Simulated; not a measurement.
```yaml
crystal:
  lattice:
    - [0.00000, 0.00000, 8.20390]
    - [0.01106, 8.24118, 0.00000]
    - [-4.17574, -0.00553, 0.00000]
  atoms:
    - { symbol: Nd, position: [0.00000, 0.00000, 0.00000] }
    - { symbol: Nd, position: [0.50000, 0.50000, 0.00000] }
    - { symbol: Si, position: [0.25000, 0.25000, 0.00000] }
    - { symbol: Si, position: [0.75000, 0.75000, 0.00000] }
    - { symbol: Si, position: [0.00000, 0.25000, 0.50000] }
    - { symbol: Si, position: [0.50000, 0.75000, 0.50000] }
    - { symbol: Si, position: [0.25000, 0.00000, 0.50000] }
    - { symbol: Si, position: [0.75000, 0.50000, 0.50000] }
    - { symbol: Nd, position: [0.50000, 0.00000, 0.00000] }
    - { symbol: Nd, position: [0.00000, 0.50000, 0.00000] }
    - { symbol: Si, position: [0.75000, 0.25000, 0.00000] }
    - { symbol: Si, position: [0.25000, 0.75000, 0.00000] }
    - { symbol: Si, position: [0.50000, 0.25000, 0.50000] }
    - { symbol: Si, position: [0.00000, 0.75000, 0.50000] }
    - { symbol: Si, position: [0.75000, 0.00000, 0.50000] }
    - { symbol: Si, position: [0.25000, 0.50000, 0.50000] }
```

Space group P2/m (the run itself found C2/m); started from the AuCu3 prototype, which need not be the ambient phase; the SCF solution may not be the lowest one; no Hubbard U on the f states and no spin–orbit coupling; spin-polarised.

All numbers below come from DFT PBE, scalar-relativistic, plane waves, PAW.

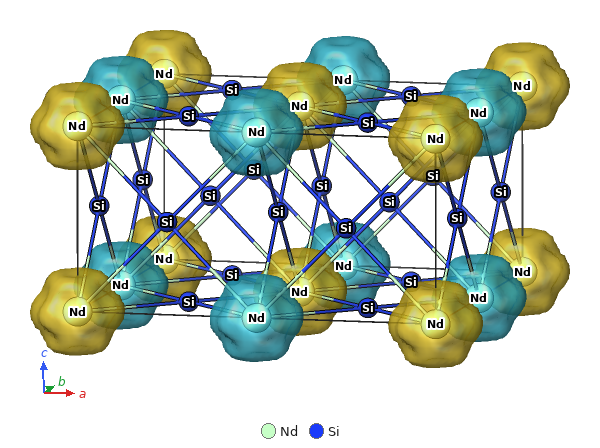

NdSi$_{3}$. Isosurfaces of the magnetisation density (up minus down) at +0.1 (yellow) and −0.1 e/Å³ (cyan), seen slightly off an axis. Sticks mark near contacts.

In a PAW calculation such maps are meaningful between the atoms, not at the nuclei.

Where is the spin, and how is it ordered?

Answer. The largest spin moments sit on Nd: +3.0 μB (×2) and −3.0 μB (×2) in one cell of 16 atoms: antiferromagnetic in this solution, which needn't be the ground state, with some nearest magnetic neighbours parallel and some opposed. The cell of the calculation (8 atoms) carries 0.0 μB of net spin moment.

Time and hardware: the run behind this (8 atoms in its input, 3 SCF iterations) took 2.8 min on 2 threads of Arm Neoverse V2, with a peak memory of 2.3 GiB. Launch command: `dft run input.yaml --threads 2 --pin off --max-ram 2662MiB --backend cpu --events-out ev --progress --plain --runs-dir out`. The host was shared, so the time is rough. The program was a development build.
